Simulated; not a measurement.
# Relaxation around As on the N site in GaN

As on the N site in GaN, a crystal with space group F4̄3m: charge state −1, in a supercell of 54 atoms whose total spin moment was set to 1 μB. The atoms were relaxed with r²SCAN.

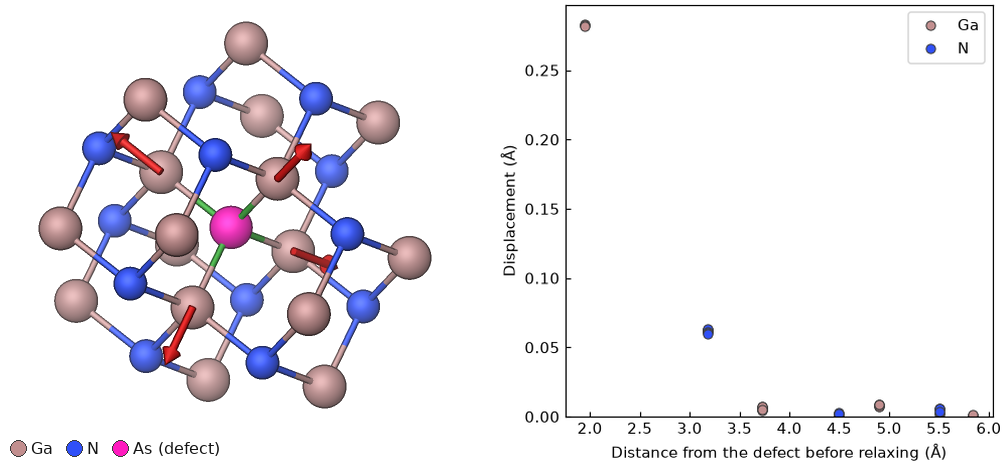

Left: the surroundings of the defect before relaxing, with arrows 5 times as long as the displacements. Right: how far each other atom moves.

The nearest neighbours of the As atom are four Ga. Their distance from it grows from 1.95 to 2.23 Å on average. The largest displacement of another atom is 0.28 Å; beyond 4.8 Å, half the shortest distance between a defect and its periodic image, no atom moves by more than 0.01 Å.

The run (relaxation of atoms, r2SCAN, spin-polarised, Ga27AsN26, 54 atoms, charge -1, k-mesh 2×2×2, cutoff 500 eV) took 9.2 min on 4 threads of Intel Xeon Platinum 8259CL at 2.50GHz (Skylake/Cascade Lake), shared host.
